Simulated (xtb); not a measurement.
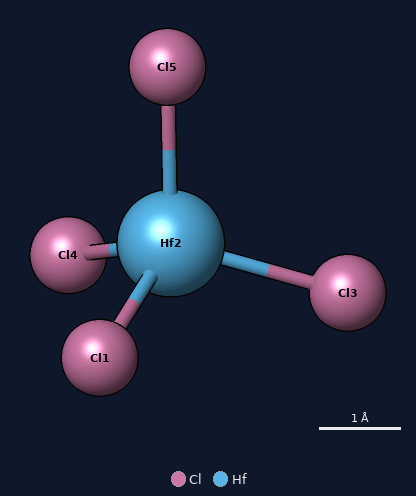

The starting structure (ball-and-stick view, seen at a tilt; atoms are numbered from 1 in the order of the input). Sticks mark near contacts.

Geometry relaxation, with input and output: HfCl$_{4}$ (part 1 of 3)

The run: geometry relaxation of HfCl$_{4}$, SMILES [Cl][Hf]([Cl])([Cl])[Cl]. Method and program: GFN1-xTB (xtb 6.7.1 later snapshot).

The geometry comes from this level: PBE0-D4/def2-TZVP.

## What the program printed
```
* xtb version 6.7.1
   ID    Z sym.   atoms
    1   17 Cl     1, 3-5
    2   72 Hf     2

           -------------------------------------------------
          |                Calculation Setup                |
           -------------------------------------------------

          program call               : xtb start.xyz --ohess vtight --gfn1 --parallel 1
          coordinate file            : start.xyz
          omp threads                :                     1

########################################################################
[WARNING] Please study the warnings concerning your input carefully
-1- prog_main_parseArguments: The use of '--gfn1' is discouraged, please use '--gfn 1' next time
########################################################################

           -------------------------------------------------
          |                 G F N 1 - x T B                 |
           -------------------------------------------------

      * Hamiltonian:
        H0-scaling (s, p, d)           1.850000    2.250000    2.000000
        zeta-weighting                 0.000000
      * Dispersion:
        s8                             2.400000
        a1                             0.630000
        a2                             5.000000
        s9                             0.000000
      * Repulsion:
        kExp                           1.500000
        rExp                           1.000000
      * Coulomb:
        alpha                          2.000000
        third order                    atomic
        anisotropic                    false
      * Halogen bond correction:
        rad-scale                      1.300000
        damping                        0.440000

          ...................................................
          :                      SETUP                      :
          :.................................................:
          :  # basis functions                  50          :
          :  # atomic orbitals                  45          :
          :  # shells                           15          :
          :  # electrons                        32          :
          :  # halogen bonds                     0          :
          :  max. iterations                   250          :
          :  Hamiltonian                  GFN1-xTB          :
          :  restarted?                      false          :
          :  GBSA solvation                  false          :
          :  PC potential                    false          :
          :  electronic temp.          300.0000000     K    :
          :  accuracy                    1.0000000          :
          :  -> integral cutoff          0.2500000E+02      :
          :  -> integral neglect         0.1000000E-07      :
          :  -> SCF convergence          0.1000000E-05 Eh   :
          :  -> wf. convergence          0.2000000E-04 e    :
          :  Broyden damping             0.4000000          :
          :  net charge                          0          :
          :  unpaired electrons                  0          :
          ...................................................

 iter      E             dE          RMSdq      gap      omega  full diag
   1    -18.3974999 -0.183975E+02  0.828E+00    4.19       0.0  T
   2    -18.3793967  0.181032E-01  0.458E+00    2.85       1.0  T
   3    -18.3345287  0.448680E-01  0.467E+00    4.80       1.0  T
   4    -18.4198737 -0.853450E-01  0.959E-01    3.77       1.0  T
   5    -18.4242457 -0.437198E-02  0.432E-01    3.62       1.0  T
   6    -18.4251545 -0.908823E-03  0.959E-02    3.53       1.0  T
   7    -18.4252043 -0.497927E-04  0.114E-02    3.50       3.9  T
   8    -18.4252048 -0.468890E-06  0.598E-03    3.50       7.5  T
   9    -18.4252050 -0.180077E-06  0.113E-05    3.51    3940.4  T
  10    -18.4252050 -0.689226E-12  0.913E-07    3.51   48961.2  T

   *** convergence criteria satisfied after 10 iterations ***

         #    Occupation            Energy/Eh            Energy/eV
      -------------------------------------------------------------
         1        2.0000           -0.9724099             -26.4606
       ...           ...                  ...                  ...
        10        2.0000           -0.5170240             -14.0689
        11        2.0000           -0.5160467             -14.0423
        12        2.0000           -0.5160463             -14.0423
        13        2.0000           -0.5160457             -14.0423
        14        2.0000           -0.5097597             -13.8713
        15        2.0000           -0.5097596             -13.8713
        16        2.0000           -0.5097595             -13.8713 (HOMO)
        17                         -0.3809019             -10.3649 (LUMO)
        18                         -0.3809019             -10.3649
        19                         -0.3531036              -9.6084
        20                         -0.3530998              -9.6083
        21                         -0.3530936              -9.6082
       ...                                ...                  ...
        45                          0.2230315               6.0690
      -------------------------------------------------------------
                  HL-Gap            0.1288575 Eh            3.5064 eV
             Fermi-level           -0.4453307 Eh          -12.1181 eV

 SCC (total)                   0 d,  0 h,  0 min,  0.014 sec
 SCC setup                      ...        0 min,  0.000 sec (  0.645%)
 Dispersion                     ...        0 min,  0.000 sec (  0.239%)
 classical contributions        ...        0 min,  0.000 sec (  0.044%)
 integral evaluation            ...        0 min,  0.003 sec ( 22.817%)
 iterations                     ...        0 min,  0.005 sec ( 37.699%)
 molecular gradient             ...        0 min,  0.005 sec ( 37.239%)
 printout                       ...        0 min,  0.000 sec (  1.199%)

         :::::::::::::::::::::::::::::::::::::::::::::::::::::
         ::                     SUMMARY                     ::
         :::::::::::::::::::::::::::::::::::::::::::::::::::::
         :: total energy             -18.390703724411 Eh    ::
         :: gradient norm              0.014655680194 Eh/a0 ::
         :: HOMO-LUMO gap              3.506391595482 eV    ::
         ::.................................................::
         :: SCC energy               -18.425204987001 Eh    ::
         :: -> electrostatic           0.108439480900 Eh    ::
         :: repulsion energy           0.037508551484 Eh    ::
         :: dispersion energy         -0.003007288894 Eh    ::
         :: halogen bond corr.         0.000000000000 Eh    ::
         :: add. restraining           0.000000000000 Eh    ::
         :: total charge               0.000000000000 e     ::
         :::::::::::::::::::::::::::::::::::::::::::::::::::::

      -----------------------------------------------------------
     |                   =====================                   |
     |                        A N C O P T                        |
     |                   =====================                   |
     |               Approximate Normal Coordinate               |
     |                Rational Function Optimizer                |
      -----------------------------------------------------------

          ...................................................
          :                      SETUP                      :
          :.................................................:
          :   optimization level         verytight          :
          :   max. optcycles                   200          :
          :   ANC micro-cycles                  20          :
          :   degrees of freedom                 9          :
          :.................................................:
          :   RF solver                   davidson          :
          :   write xtbopt.log                true          :
          :   linear?                        false          :
          :   energy convergence         0.1000000E-06 Eh   :
          :   grad. convergence          0.2000000E-03 Eh/α :
          :   maximum RF displ.          1.0000000          :
          :   Hlow (freq-cutoff)         0.1000000E-01      :
          :   Hmax (freq-cutoff)         5.0000000          :
          :   S6 in model hess.         20.0000000          :
          ...................................................

generating ANC from exact Hessian ...
Using Lindh-Hessian (1995)
 Shifting diagonal of input Hessian by    9.3928411253117131E-003
 Lowest  eigenvalues of input Hessian
    0.000000    0.000000    0.000000    0.000000    0.000000    0.000000
    0.010000    0.010000    0.010522    0.010523    0.010523    0.059099
    0.120702    0.120714    0.120730
 Highest eigenvalues
    0.010523    0.010523    0.059099    0.120702    0.120714    0.120730

........................................................................
.............................. CYCLE    1 ..............................
........................................................................

 iter      E             dE          RMSdq      gap      omega  full diag
   1    -18.4252050 -0.184252E+02  0.219E-07    3.51       0.0  T
   2    -18.4252050  0.142109E-13  0.231E-07    3.51  100000.0  T
   3    -18.4252050  0.426326E-13  0.476E-08    3.51  100000.0  T
     SCC iter.                  ...        0 min,  0.002 sec
     gradient                   ...        0 min,  0.005 sec
 * total energy  :   -18.3907037 Eh     change       -0.1065814E-13 Eh
   gradient norm :     0.0146557 Eh/α   predicted     0.0000000E+00 (-100.00%)
   displ. norm   :     0.2343650 α      lambda       -0.3434774E-02
   maximum displ.:     0.2343642 α      in ANC's #6, #3, #5, ...

........................................................................
.............................. CYCLE    2 ..............................
........................................................................

 iter      E             dE          RMSdq      gap      omega  full diag
   1    -18.4437833 -0.184438E+02  0.489E-01    3.71       0.0  T
   2    -18.4434285  0.354805E-03  0.335E-01    3.91       1.0  T
   3    -18.4443040 -0.875495E-03  0.218E-01    3.76       1.0  T
   4    -18.4444324 -0.128427E-03  0.393E-03    3.80      11.4  T
   5    -18.4444325 -0.674299E-07  0.459E-04    3.80      97.4  T
   6    -18.4444325 -0.425299E-09  0.241E-05    3.80    1853.6  T
   7    -18.4444325 -0.185096E-11  0.624E-06    3.80    7171.9  T
     SCC iter.                  ...        0 min,  0.003 sec
     gradient                   ...        0 min,  0.005 sec
 * total energy  :   -18.3899919 Eh     change        0.7118033E-03 Eh
   gradient norm :     0.0232018 Eh/α   predicted    -0.1811716E-02 (-354.52%)
   displ. norm   :     0.1407883 α      lambda       -0.3266538E-02
   maximum displ.:     0.1407881 α      in ANC's #6, #3, #9, ...

........................................................................
.............................. CYCLE    3 ..............................
........................................................................

 iter      E             dE          RMSdq      gap      omega  full diag
   1    -18.4327093 -0.184327E+02  0.291E-01    3.67       0.0  T
   2    -18.4325526  0.156741E-03  0.210E-01    3.55       1.0  T
   3    -18.4328907 -0.338141E-03  0.139E-01    3.65       1.0  T
   4    -18.4329475 -0.567289E-04  0.901E-04    3.62      49.6  T
   5    -18.4329475  0.814470E-09  0.714E-04    3.62      62.6  T
   6    -18.4329475 -0.117090E-08  0.124E-05    3.62    3610.3  T
   7    -18.4329475 -0.262901E-12  0.503E-06    3.62    8898.3  T
     SCC iter.                  ...        0 min,  0.003 sec
     gradient                   ...        0 min,  0.005 sec
 * total energy  :   -18.3914664 Eh     change       -0.1474435E-02 Eh
   gradient norm :     0.0012949 Eh/α   predicted    -0.1665643E-02 (  12.97%)
   displ. norm   :     0.0111680 α      lambda       -0.9638848E-05
   maximum displ.:     0.0111595 α      in ANC's #6, #3, #9, ...

........................................................................
.............................. CYCLE    4 ..............................
........................................................................
```

The xtb run behind this (5 atoms in its input) took 0.49 s of wall time on one thread of Arm Neoverse N1. Command: `xtb start.xyz --ohess vtight --gfn1 --parallel 1 > run.log 2> xtb.err`. The host was shared, so the time is rough.
